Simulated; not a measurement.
## Run report: Ti4Be3Al6Ni3, single-point calculation

System: Ti4Be3Al6Ni3 (disordered cell, 16 atoms in the cell).
Method: DFT PBE, scalar-relativistic, plane waves, PAW, no spin polarisation.

It belongs to a series of runs on one base structure; here: last frame at 1520 K on a finer mesh. Figures and captions count atoms from 1; the log counts them from 0 in places.

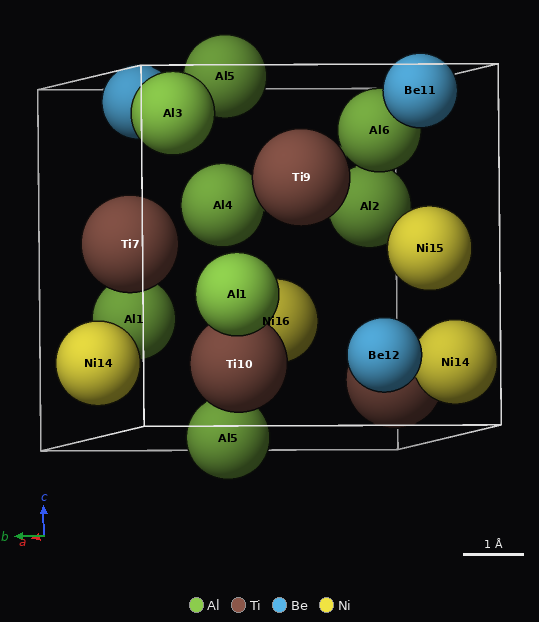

**Figure 1.** The structure (spheres-only view of the cell of the calculation, seen at an oblique angle; atoms are numbered from 1 in the order of the input).

Input:
```yaml
crystal:
  lattice:
    - [5.966007, -0.085105, 0.088686]
    - [-0.085105, 6.320146, -0.085157]
    - [0.088686, -0.085157, 6.090267]
  atoms:
    - { symbol: Al, position: [0.9865199733, 0.740055966, 0.3639076365] }
    - { symbol: Al, position: [0.8358908895, 0.1214637345, 0.6637261601] }
    - { symbol: Al, position: [0.1594973248, 0.8657491797, 0.8772939028] }
    - { symbol: Al, position: [0.6953787491, 0.5733043205, 0.6581338218] }
    - { symbol: Al, position: [0.9274812456, 0.4963146515, 0.0302445138] }
    - { symbol: Al, position: [0.4896625958, 0.192290021, 0.8503292306] }
    - { symbol: Ti, position: [0.4650445961, 0.9006235168, 0.5365853881] }
    - { symbol: Ti, position: [0.7794663563, 0.0714936421, 0.1787483538] }
    - { symbol: Ti, position: [0.1920519712, 0.4987004269, 0.7006522461] }
    - { symbol: Ti, position: [0.4953707555, 0.5902605345, 0.2060910542] }
    - { symbol: Be, position: [0.0883159918, 0.1931052008, 0.9326558878] }
    - { symbol: Be, position: [0.2211151878, 0.2616503211, 0.2101977848] }
    - { symbol: Be, position: [0.599331266, 0.8322990232, 0.9382168759] }
    - { symbol: Ni, position: [0.4058650966, 0.0099616268, 0.2022831586] }
    - { symbol: Ni, position: [0.2019812217, 0.1376486243, 0.503555938] }
    - { symbol: Ni, position: [0.9237900822, 0.3610675603, 0.3516821724] }
basis:
  ecutwfc: 420
kpoints:
  mp_grid: { grid: [4, 4, 4] }
hamiltonian:
  xc: pbe
scf:
  occupations: { method: fermi_dirac, width: 0.131 }
output:
  forces: true
  stress: true
  eigenvalues: true
  populations: true
  write_density: true
  write_potential: true
  elf: true
  volumetric_format: npy
```

Run on 2 threads of Arm Neoverse N1, 24 GiB of memory available, shared host.

Command:
```bash
dft run input.yaml --threads 2 --pin off --max-ram 5120MiB --backend cpu --events-out ev --progress --plain --runs-dir out
```

Output:
```
band count auto-derived: 80 (N_el = 126.0; filled up to band 63; 79 by the electrons, moments and atoms)
Engine: dft, aarch64-unknown-linux-gnu
Pseudopotentials: kind: paw
Pseudopotential: Al, paw, valence charge 3, recommended cutoff 420 eV (normal), Al.paw
Pseudopotential: Ti, paw, valence charge 12, recommended cutoff 420 eV (normal), Ti.paw
Pseudopotential: Be, paw, valence charge 2, recommended cutoff 420 eV (normal), Be.paw
Pseudopotential: Ni, paw, valence charge 18, recommended cutoff 420 eV (normal), Ni.paw
Functional definition: PBE
  parameter kappa = 0.804
  parameter beta = 0.06672455060314922
  exchange = pbe_x(kappa = kappa, mu = beta*pi^2/3)
  correlation = pbe_c(beta = beta)
Crystal: 16 atoms, lattice volume = 229.504 Å³
Basis set: ecut = 420 eV, 4489 PW (Γ), exchange–correlation on 80×90×90 points (8 copies of the dense FFT grid, shifted against one another)
Bands: 80, of which v1, the nominal top of the filled ones, is band 63 counted from 1 (62 counted from 0)
Symmetry: 1 space group operations
Space group: P1 (ITA 1), of the structure as read, at distance tolerance 6.1e-5 Å
k-points: 36 of 64 (time reversal used)
Non-local potential: Al, projectors of the file, l = 0: 2, l = 1: 2, l = 2: 1
Non-local potential: Ti, projectors of the file, l = 0: 3, l = 1: 2, l = 2: 3, l = 3: 1
Non-local potential: Be, projectors of the file, l = 0: 2, l = 1: 2, l = 2: 1
Non-local potential: Ni, projectors of the file, l = 0: 3, l = 1: 2, l = 2: 3, l = 3: 1
PAW form: soft (Blöchl's): semilocal exchange-correlation on the pseudo side does not see the compensation charge
PAW one-centre angular grid: Al, 110 points (default); XC on 64 Gauss nodes
PAW one-centre angular grid: Ti, 590 points (default); XC on 64 Gauss nodes
PAW one-centre angular grid: Be, 110 points (default); XC on 64 Gauss nodes
PAW one-centre angular grid: Ni, 590 points (default); XC on 64 Gauss nodes
Initial density: superposition of atomic densities (neutral atoms: chi_scale 0, normalization atom), corrected by the library's trained network
Initial wavefunctions: pseudopotential atomic-orbital guess
Functional: x = pbe(κ = 0.804, μ = 0.2195149727645171), c = pbe(β = 0.06672455060314922)
SCF iter   1: F=—  HF=-31019.608334 eV  |F-HF|=—  |Δ(HF+E_count)|=         —  Δρ=7.51e-3  dr2=1.73e-1  ethr=1.77e-3  ⟨swp⟩=8.2  Hψ=12301  notcnv=0
preconditioner: auto → Kerker (q_TF=auto, 2.469 Å⁻¹)  [metal: Δε(μ)=0.021 eV  Ē_g=4.572 eV  σ=0.131 eV  W_gap=0.04  n_scr=60 (ndim 8)  ℏωp=20.5 eV  f_vac=0.000  D(μ)=10.69/eV (n_scr^D=84)]
SCF iter   2: F=—  HF=-31019.598343 eV  |F-HF|=—  |Δ(HF+E_count)|=   9.99e-3  Δρ=3.09e-3  dr2=4.06e-2  ethr=1.37e-4  ⟨swp⟩=1.0  Hψ=3312  notcnv=0
SCF iter   3: F=—  HF=-31019.595330 eV  |F-HF|=—  |Δ(HF+E_count)|=   3.01e-3  Δρ=1.09e-3  dr2=3.34e-3  ethr=3.23e-5  ⟨swp⟩=1.1  Hψ=2882  notcnv=0
SCF iter   4: F=—  HF=-31019.595054 eV  |F-HF|=—  |Δ(HF+E_count)|=   2.76e-4  Δρ=3.16e-4  dr2=2.89e-4  ethr=2.65e-6  ⟨swp⟩=2.2  Hψ=4545  notcnv=0
SCF iter   5: F=—  HF=-31019.595014 eV  |F-HF|=—  |Δ(HF+E_count)|=   4.03e-5  Δρ=1.84e-4  dr2=6.66e-5  ethr=2.29e-7  ⟨swp⟩=2.0  Hψ=4525  notcnv=0
SCF iter   6: F=—  HF=-31019.594948 eV  |F-HF|=—  |Δ(HF+E_count)|=   6.54e-5  Δρ=6.96e-5  dr2=8.27e-6  ethr=5.29e-8  ⟨swp⟩=2.0  Hψ=3718  notcnv=0
SCF iter   7: F=—  HF=-31019.594948 eV  |F-HF|=—  |Δ(HF+E_count)|=   6.04e-7  Δρ=1.07e-5  dr2=3.47e-7  ethr=6.56e-9  ⟨swp⟩=2.0  Hψ=3897  notcnv=0
SCF iter   8: F=-31019.594948 eV  HF=-31019.594948 eV  |F-HF|=5.28e-8  |Δ(HF+E_count)|=   8.17e-8  Δρ=4.87e-6  dr2=4.98e-8  ethr=7.94e-11  ⟨swp⟩=10.1  Hψ=20834  notcnv=0
SCF 1 converged in 8 iterations: F = -31019.594948 eV  dr2 = 4.98e-8
  greatest PAW one-centre occupation: 1.001 electrons in one spin orbital (limit 2), on the Ni atom at site 14 (counted from 0), in its partial waves of l = 1
SCF converged after 8 iterations
Free energy (F): -31019.594948 eV
Harris-Foulkes:  -31019.594948 eV  (|F-HF|=5.28e-8)
Internal energy: -31018.987103 eV  (E = F + TS)
E sigma→0 (E₀):  -31019.291025 eV
Entropy (-TS):   -0.607845 eV (-37.990 meV/atom)
Fermi energy:    10.556145 eV
--- Per-component energies (eV) ---
  E_band       = -1908.667766
  E_kinetic    = 2154.901446
  E_local      = -22468.065619  (includes V_loc(G=0)·N_el)
  E_nonlocal   = 2018.341371
  E_hartree    = 9867.215412
  E_xc         = -946.719366
  E_vxc        = -1058.091100  (∫ρ·V_xc dr)
  E_paw        = -12065.971858  (= ΣΔE_a)
  E_vpaw       = -2290.206271  (= ΣTr[D̂ρ^β])
  E_aug_tail   = 0.002033  (compensation charges beyond the density's cutoff)
  E_ewald      = -9578.690521
  E_smearing   = -0.607845  (= −TS)
  E_closure    = -0.000000  (closes the sum)
  Σ components = -31019.594948   (vs F -31019.594948, Δ=0.00e0)
--- Forces (eV/Å), atoms counted from 1 ---
  atom   1  Al     0.79177185     1.00814320     1.00147925
  atom   2  Al     1.03388238    -0.39927639    -0.56501626
  atom   3  Al    -0.42321586    -0.84237911     0.83655345
  atom   4  Al     0.03450655    -0.93346575     0.09861746
  atom   5  Al    -0.93797086     1.12396401    -1.45140526
  atom   6  Al    -1.76712556     1.60761528     1.24805759
  atom   7  Ti     0.86848947    -1.97393594     0.65771090
  atom   8  Ti     1.48591470    -0.14123257     0.36888243
  atom   9  Ti     1.57367273    -0.71944346    -2.23119197
  atom  10  Ti    -0.01036461    -1.06039781     0.69803591
  atom  11  Be     0.22991226     0.44395776    -1.20260120
  atom  12  Be    -0.14637832     1.52273158    -0.55320238
  atom  13  Be    -0.40782994    -0.00839419    -1.40054162
  atom  14  Ni    -0.72662378    -1.23821892    -2.37629679
  atom  15  Ni    -1.03255480     0.29558865     2.50474300
  atom  16  Ni    -0.56604754     1.31469335     2.36615182
  max |Σ_I F_I| component: 5.03e-5 eV/Å
--- Stress (GPa, compression-positive) ---
        4.898448      -4.256755      -1.711686
       -4.256756      10.381547       0.216483
       -1.711686       0.216483       9.895354
  P = ⅓ Tr σ = 8.3918 GPa (83.918 kbar)
--- Band table (eV; the first three rows and the last of 36) ---
  k-point 0: bands = ["-93.3274", "-92.9986", "-92.9117", "-53.8378", "-53.7910", "-53.5831", "-53.5409", "-53.4801", "-53.4236", "-53.3316", "-53.2502", "-53.1542", "-46.6379", "-46.2139", "-46.1594", "-45.9038", "-22.9580", "-22.8957", "-22.8577", "-22.5597", "-22.5475", "-22.4954", "-22.4926", "-22.4413", "-22.4080", "-22.2785", "-22.2521", "-22.1678", "1.0010", "3.5298", "4.1936", "4.5877", "4.9081", "5.3668", "5.8351", "6.2872", "6.4117", "6.7921", "6.8643", "7.0112", "7.1532", "7.2375", "7.3120", "7.5680", "7.6733", "7.8912", "7.9212", "8.0902", "8.2935", "8.3586", "8.4529", "8.5508", "8.6887", "8.7778", "8.8746", "9.0318", "9.1631", "9.3442", "9.4726", "9.5768", "9.9129", "10.0981", "10.3505", "10.6416", "10.8050", "10.9905", "11.0658", "11.4518", "11.4988", "11.6777", "11.8548", "12.0368", "12.2665", "12.4576", "12.6333", "12.6656", "12.8470", "13.0034", "13.2960", "13.3943"]
  k-point 1: bands = ["-93.3274", "-92.9986", "-92.9117", "-53.8378", "-53.7910", "-53.5831", "-53.5409", "-53.4801", "-53.4236", "-53.3316", "-53.2502", "-53.1542", "-46.6379", "-46.2139", "-46.1594", "-45.9038", "-22.9580", "-22.8957", "-22.8576", "-22.5597", "-22.5475", "-22.4957", "-22.4923", "-22.4413", "-22.4080", "-22.2786", "-22.2522", "-22.1677", "1.2190", "3.1005", "3.9910", "4.7893", "4.9300", "5.4200", "5.8895", "6.3189", "6.5053", "6.6189", "6.8686", "6.9759", "7.0956", "7.2910", "7.4161", "7.5670", "7.6681", "7.7802", "7.8335", "7.9833", "8.1984", "8.2884", "8.4368", "8.5910", "8.7016", "8.7900", "8.9116", "8.9827", "9.2073", "9.4846", "9.5989", "9.8022", "9.9956", "10.1858", "10.2611", "10.4972", "10.7968", "11.0777", "11.2490", "11.3559", "11.5487", "11.7541", "11.9216", "12.1412", "12.3719", "12.5092", "12.6159", "12.6695", "12.7267", "12.8972", "13.2894", "13.5578"]
  k-point 2: bands = ["-93.3274", "-92.9986", "-92.9117", "-53.8378", "-53.7910", "-53.5831", "-53.5409", "-53.4801", "-53.4236", "-53.3316", "-53.2502", "-53.1542", "-46.6379", "-46.2139", "-46.1594", "-45.9038", "-22.9580", "-22.8957", "-22.8575", "-22.5598", "-22.5475", "-22.4959", "-22.4921", "-22.4413", "-22.4080", "-22.2786", "-22.2523", "-22.1676", "1.6138", "2.4062", "4.1795", "4.9181", "5.0660", "5.2415", "5.7959", "6.0277", "6.5530", "6.6847", "6.8625", "6.9790", "7.1787", "7.3028", "7.4374", "7.4789", "7.6287", "7.7170", "7.8722", "8.0100", "8.1605", "8.2625", "8.3593", "8.6089", "8.6819", "8.8728", "8.9173", "9.0857", "9.3226", "9.4323", "9.7687", "9.8440", "9.9946", "10.2178", "10.3587", "10.6288", "10.7670", "11.0915", "11.1994", "11.4036", "11.5580", "11.7196", "11.8939", "12.3332", "12.4356", "12.4973", "12.6300", "12.6845", "12.7376", "13.0653", "13.0845", "13.3051"]
  k-point 35: bands = ["-93.3274", "-92.9986", "-92.9117", "-53.8378", "-53.7910", "-53.5832", "-53.5409", "-53.4801", "-53.4236", "-53.3316", "-53.2502", "-53.1542", "-46.6378", "-46.2139", "-46.1594", "-45.9038", "-22.9582", "-22.8955", "-22.8577", "-22.5598", "-22.5475", "-22.4965", "-22.4923", "-22.4415", "-22.4080", "-22.2789", "-22.2517", "-22.1679", "2.7253", "2.9584", "3.2609", "3.6909", "4.1478", "4.7629", "5.2082", "5.9292", "6.6715", "6.8229", "7.1316", "7.1589", "7.3221", "7.3762", "7.5074", "7.5767", "7.6444", "7.8697", "8.0823", "8.1976", "8.2780", "8.4651", "8.5185", "8.9166", "9.0047", "9.1773", "9.3704", "9.5145", "9.6431", "9.8036", "9.9693", "10.0577", "10.1239", "10.2155", "10.2893", "10.5258", "10.7104", "10.8685", "11.0085", "11.2448", "11.3790", "11.5862", "11.7619", "11.9268", "12.0851", "12.3357", "12.6531", "12.7864", "13.0950", "13.4516", "13.4834", "13.6151"]
--- Löwdin populations: 16 sites ---
  site symbol       q [e]
     0     Al      3.4140
     1     Al      3.5449
     2     Al      3.6318
     3     Al      3.4972
     4     Al      3.6569
     5     Al      3.7793
     6     Ti     11.6909
     7     Ti     11.7366
     8     Ti     11.5845
     9     Ti     11.5777
    10     Be      0.7318
    11     Be      0.8975
    12     Be      0.7598
    13     Ni     17.7860
    14     Ni     17.7382
    15     Ni     17.6998
  spilling = 0.018042 (of n_electrons = 126.000000)
```

File populations.tsv:
```
# site	symbol	l	j	q
# orbitals = lowdin
# n_electrons = 126.000000
# spilling = 0.018042
0	Al	0_3S	-	1.020841
0	Al	1_3P	-	2.393152
1	Al	0_3S	-	1.010927
1	Al	1_3P	-	2.533963
2	Al	0_3S	-	1.107595
2	Al	1_3P	-	2.524172
3	Al	0_3S	-	1.047006
3	Al	1_3P	-	2.450154
4	Al	0_3S	-	1.016604
4	Al	1_3P	-	2.640248
5	Al	0_3S	-	1.012254
5	Al	1_3P	-	2.767043
6	Ti	0_3S	-	1.868036
6	Ti	0_4S	-	0.703591
6	Ti	1_3P	-	5.981765
6	Ti	2_3D	-	3.137487
7	Ti	0_3S	-	1.896604
7	Ti	0_4S	-	0.731973
7	Ti	1_3P	-	5.987019
7	Ti	2_3D	-	3.121051
8	Ti	0_3S	-	1.883887
8	Ti	0_4S	-	0.638056
8	Ti	1_3P	-	5.986353
8	Ti	2_3D	-	3.076175
9	Ti	0_3S	-	1.929842
9	Ti	0_4S	-	0.683477
9	Ti	1_3P	-	5.990877
9	Ti	2_3D	-	2.973459
10	Be	0_2S	-	0.731848
11	Be	0_2S	-	0.897513
12	Be	0_2S	-	0.759778
13	Ni	0_3S	-	1.986030
13	Ni	0_4S	-	0.899231
13	Ni	1_3P	-	5.992466
13	Ni	2_3D	-	8.908251
14	Ni	0_3S	-	1.986420
14	Ni	0_4S	-	0.808842
14	Ni	1_3P	-	5.992804
14	Ni	2_3D	-	8.950143
15	Ni	0_3S	-	1.981714
15	Ni	0_4S	-	0.747808
15	Ni	1_3P	-	5.991809
15	Ni	2_3D	-	8.978484
```

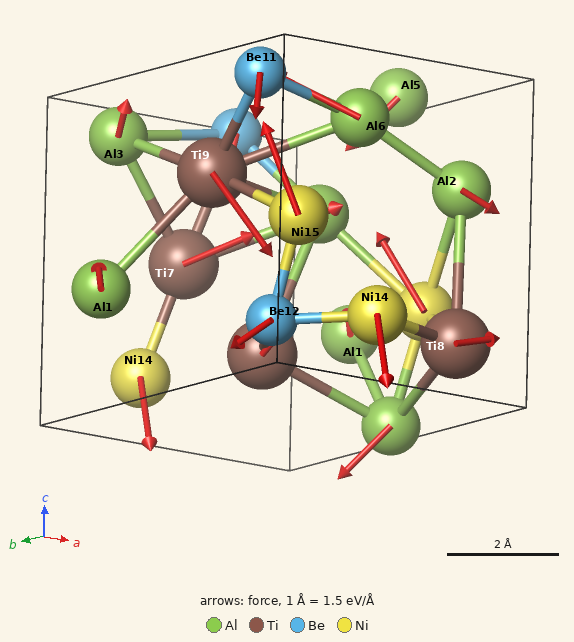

**Figure 2.** Forces on the atoms as red arrows (ball-and-stick view of the cell of the calculation, seen at an oblique angle; atoms are numbered from 1 in the order of the input). The largest act on Ti9 (2.82 eV/Å); Ni14 (2.78 eV/Å); Ni16 (2.77 eV/Å); Ni15 (2.73 eV/Å), among others. The geometry is not a stationary point of this energy.

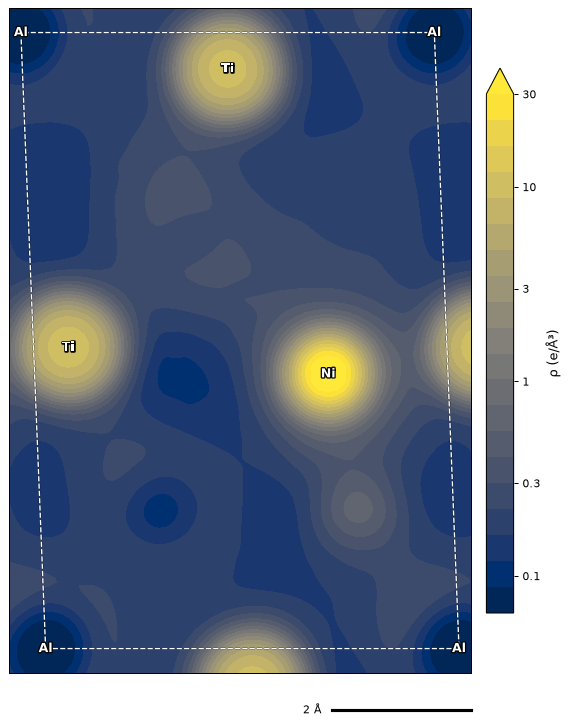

**Figure 3.** Valence pseudo-density on the (011) plane of the calculation cell. Atoms in the plane: Al, Ti and Ni. Away from the nuclei the density in this plane falls to 0.11 e/Å³ at its lowest. In a PAW calculation such maps are meaningful between the atoms, not at the nuclei.

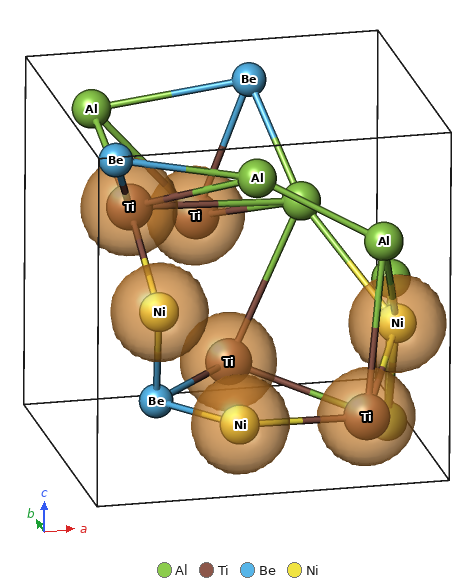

**Figure 4.** Isosurface of the valence pseudo-density at 1 e/Å³ (orange), seen slightly off an axis. Sticks mark near contacts. The outline is the calculation cell. At this value the density breaks into separate islands; it holds about 60 % of the electrons treated as valence (semicore included). It is pinched off along the Be–Be (1.92 Å), Be–Ni (1.96 Å), Be–Al (2.14 Å) and Al–Ni (2.16 Å) contacts. On the grid the lowest density along these lines, outside the cores, is 0.32 e/Å³ (Be–Be, 1.92 Å), 0.49 e/Å³ (Be–Ni, 1.96 Å), 0.32 e/Å³ (Be–Al, 2.14 Å) and 0.43 e/Å³ (Al–Ni, 2.16 Å).

Results in brief:

```json
{"quantity": "outcome", "value": "converged"}
{"quantity": "electrons treated", "value": "126"}
{"quantity": "free energy", "value": "−31019.5949 eV"}
{"quantity": "Fermi energy", "value": "10.556 eV"}
{"quantity": "gap on the k-point mesh", "value": "none (metallic)"}
{"quantity": "pressure", "value": "8.39 GPa"}
{"quantity": "largest force (length of the vector)", "value": "2.824 eV/Å"}
{"quantity": "wall time", "value": "93 s (CPU time 3.1 min)"}
{"quantity": "peak memory", "value": "0.79 GiB"}
```

Notes:

The run has no spin polarisation, so a magnetic state may lie lower.
